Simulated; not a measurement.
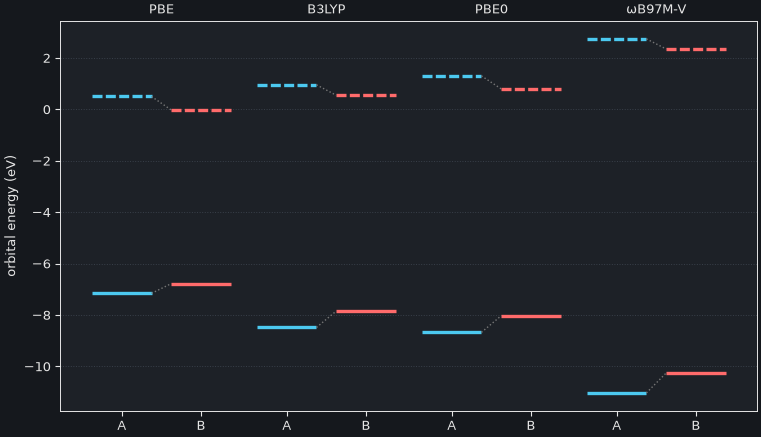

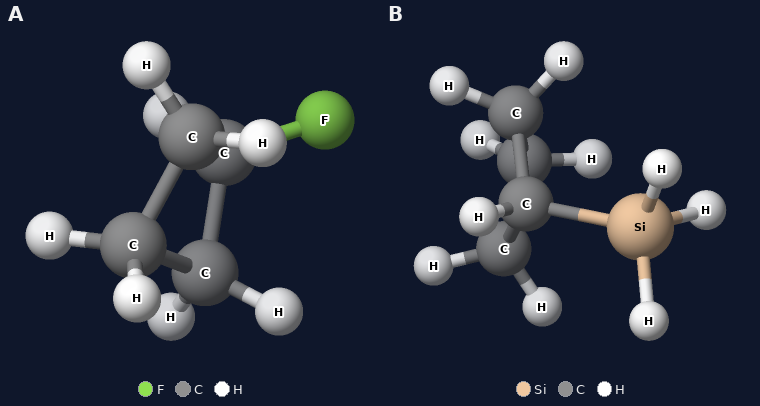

One change: A, C₄H₇F (SMILES FC1CCC1), becomes B, C₄H₁₀Si (SMILES [SiH3]C1CCC1). F on C is replaced by SiH₃. HOMO (solid) and LUMO (dashed) computed in def2-TZVPP at PBE0-D4/def2-TZVP geometries, both minima by their frequencies, gas phase. Empty levels above zero depend strongly on the basis.

**What does the change do to HOMO and LUMO?**

PBE: the HOMO rises by 0.38 eV, the LUMO falls by 0.53 eV, and the separation goes from 7.66 to 6.75 eV. B3LYP: the HOMO rises by 0.64 eV, the LUMO falls by 0.41 eV, and the separation goes from 9.44 to 8.39 eV. PBE0: the HOMO rises by 0.65 eV, the LUMO falls by 0.51 eV, and the separation goes from 9.98 to 8.82 eV. ωB97M-V: the HOMO rises by 0.78 eV, the LUMO falls by 0.40 eV, and the separation goes from 13.77 to 12.60 eV.

**Do the functionals agree on the effect?**

They agree on the direction for both levels; the HOMO shift lies between 0.38 and 0.78 eV and the LUMO shift between −0.53 and −0.40 eV, while the separations themselves differ by up to 6.1 eV between functionals.

Known limits of this run: one conformer of each flexible molecule.
